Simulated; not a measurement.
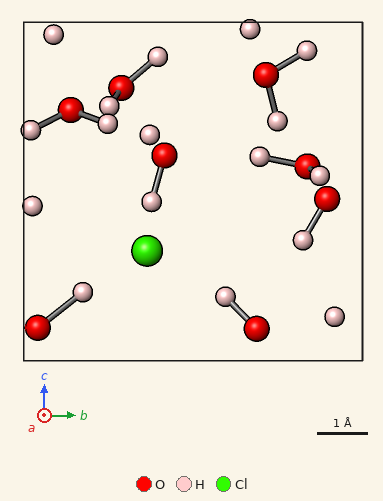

Starting frame of a dynamics run of a periodic cell with 8 H2O + 1 HCl at 0.937 g/cm³. The picture is a ball-and-stick view of the simulation cell, seen along the a axis.

These are results of DFT PBE, scalar-relativistic, plane waves, PAW, not measurements.

The input:
```yaml
accuracy: low
crystal:
  lattice:
    - [6.840616, 0.0, 0.0]
    - [0.0, 6.840616, 0.0]
    - [0.0, 0.0, 6.840616]
  atoms:
    - { symbol: O, position: [0.23831395, 0.89578233, 0.47801457] }
    - { symbol: H, position: [0.29872433, 1.02602218, 0.45695065] }
    - { symbol: H, position: [0.25622055, 0.82456297, 0.35606321] }
    - { symbol: O, position: [-0.09979676, 0.41549202, 0.60624988] }
    - { symbol: H, position: [0.02651776, 0.37231956, 0.66704021] }
    - { symbol: H, position: [-0.08789647, 0.37766759, 0.46931525] }
    - { symbol: O, position: [0.82586131, 0.83744962, 0.57396513] }
    - { symbol: H, position: [0.83415894, 0.69665021, 0.60263022] }
    - { symbol: H, position: [0.9614985, 0.87398097, 0.54627918] }
    - { symbol: O, position: [0.56184414, 0.04172994, 0.0976969] }
    - { symbol: H, position: [0.6364478, -0.08218967, 0.13009975] }
    - { symbol: H, position: [0.60513832, 0.08830531, -0.03694482] }
    - { symbol: O, position: [0.2179773, 0.28818539, 0.80568326] }
    - { symbol: H, position: [0.2473638, 0.39589943, 0.89746928] }
    - { symbol: H, position: [0.34718259, 0.25275726, 0.75189773] }
    - { symbol: O, position: [0.7050308, 0.68786265, 0.09470645] }
    - { symbol: H, position: [0.64954579, 0.59568421, 0.18925528] }
    - { symbol: H, position: [0.62081331, 0.66822691, -0.0210387] }
    - { symbol: O, position: [0.62902565, 0.13917062, 0.74061178] }
    - { symbol: H, position: [0.71583033, 0.24832495, 0.70005301] }
    - { symbol: H, position: [0.69169974, 0.02131432, 0.6808127] }
    - { symbol: O, position: [0.38014294, 0.7152213, 0.8438493] }
    - { symbol: H, position: [0.35357046, 0.83610108, 0.9155328] }
    - { symbol: H, position: [0.34731863, 0.74910657, 0.70750361] }
    - { symbol: Cl, position: [0.44856663, 0.36436502, 0.32480711] }
    - { symbol: H, position: [0.52731865, 0.17467136, 0.20266114] }
basis:
  ecutwfc: 420.0
kpoints:
  mp_grid: { grid: [1, 1, 1] }
hamiltonian:
  xc: pbe
scf:
  occupations: { method: fermi_dirac, width: 0.05 }
  lower_state_search: "off"
md:
  timestep: 0.5
  n_steps: 300
  ensemble: nvt_langevin
  temperature: 300.0
  initial_velocities: maxwell_boltzmann
  seed: 739714
  friction: 0.02
```

Launched with:
```bash
dft run input.yaml --threads 1 --pin off --max-ram 3072MiB --backend cpu --events-out ev --progress --plain --runs-dir out
```

### Predict how the run goes.

Over the second half the temperature averages 327 K (spread ±50 K). The potential energy still changes at the end, so equilibrium isn't shown. The potential energy in the second half lies on average 24.6 meV per atom above the first frame. Root-mean-square distances from the starting positions over the second half, with the common drift of all atoms taken out: H 0.45 Å, Cl 0.45 Å, O 0.34 Å. The heavy atoms stay within a fraction of a molecule's size of their starting places; so short a run doesn't tell a liquid from a solid. Bond changes: one H–O bond forms at about 112 fs.

Along the run (each row but the first and the last is the mean over the interval that it begins):

| time (fs) | potential energy (meV/atom) | T (K) |
| --- | --- | --- |
| 0.0 | 0.0 | 288 |
| 25.0 | 20.1 | 257 |
| 50.0 | 24.2 | 274 |
| 75.0 | 30.4 | 281 |
| 100.0 | 24.3 | 333 |
| 125.0 | 19.3 | 367 |
| 150.0 | 21.1 | 342 |

The paths of the atoms:

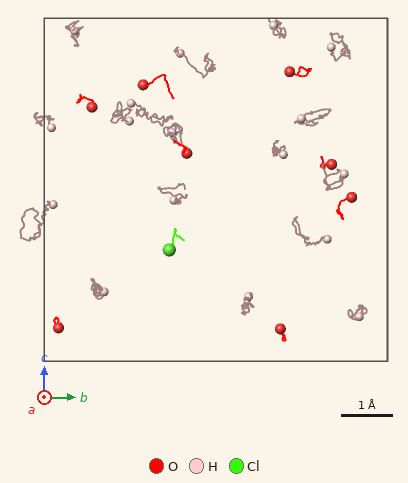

Limits of the set-up: the program's low-accuracy preset was used; the periodic images lie only 6.8 Å apart, so the values are limited by the cell's size.

Cost: 7.8 min on 1 thread of Arm Neoverse V1 (shared host), peak memory 0.36 GiB.
